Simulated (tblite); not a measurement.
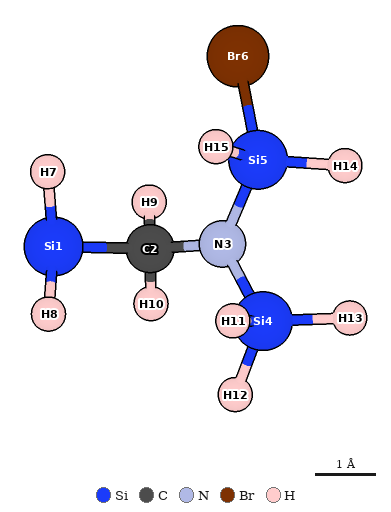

This is the input geometry for a relaxation of CH$_{9}$BrNSi$_{3}$ (multiplicity 2). Style: ball-and-stick. Shown at a tilt.

Level of theory: GFN2-xTB geometry optimisation, gas phase (tblite).

```xyz
15

Si   -1.1303   -2.0333    0.7532
C    -0.6270   -1.0513   -0.7784
N     0.1280    0.1965   -0.5150
Si    1.7896    0.2725   -0.1583
Si   -0.5464    1.6674    0.0641
Br   -2.5614    1.9658   -0.8214
H    -1.9888   -1.1889    1.6361
H     0.0666   -2.4450    1.5314
H    -1.5140   -0.8521   -1.3641
H    -0.0218   -1.7178   -1.4001
H     1.9716    0.2861    1.3183
H     2.4018   -0.9695   -0.6934
H     2.4159    1.4394   -0.7890
H     0.2887    2.8339   -0.3377
H    -0.6770    1.6042    1.5325
```

> Predict the outcome.

The largest move after the best rigid fit is that of H11, 1.07 Å. By element the largest moves are H 1.07 Å, Br 0.39 Å, Si 0.29 Å, C 0.18 Å, N 0.15 Å. Some distances before and after: Si4–Si5 2.730 → 3.036 Å, Si5–H14 1.490 → 1.449 Å, N3–Si4 1.701 → 1.738 Å, Si1–H7 1.493 → 1.461 Å. Among the angles between lasting bonds that change: Si4–N3–Si5 105.9° → 122.9°, C2–N3–Si4 124.9° → 116.3°, C2–N3–Si5 125.5° → 119.8°. Among other motions, groups turn about N3–Si4 by about 35°. After 81 geometry steps the energy has fallen by 0.296 eV. The run took 1.1 s on 1 thread of Arm Neoverse N1 (shared host).

The structure at the end:

```xyz
15

Si   -1.1111   -1.8385    0.9649
C    -0.5290   -1.0037   -0.6371
N     0.2020    0.2448   -0.3882
Si    1.9341    0.1212   -0.3065
Si   -0.6555    1.6549    0.0889
Br   -2.4771    1.7891   -1.1534
H    -2.1875   -1.1034    1.6252
H    -0.0123   -2.1179    1.8870
H    -1.3889   -0.7905   -1.2800
H     0.1260   -1.6671   -1.2060
H     2.3178   -0.6321    0.8919
H     2.3553   -0.5780   -1.5180
H     2.4376    1.4870   -0.2326
H     0.1329    2.8305   -0.2199
H    -1.1487    1.6117    1.4622
```

After the run, drawn alike:

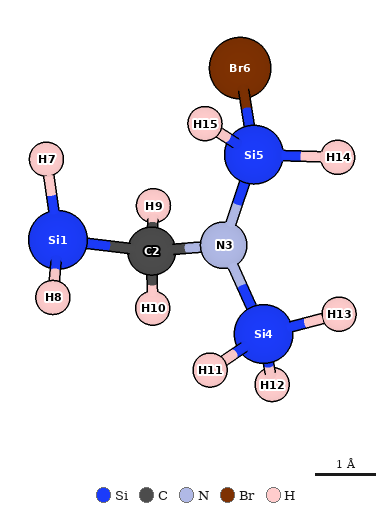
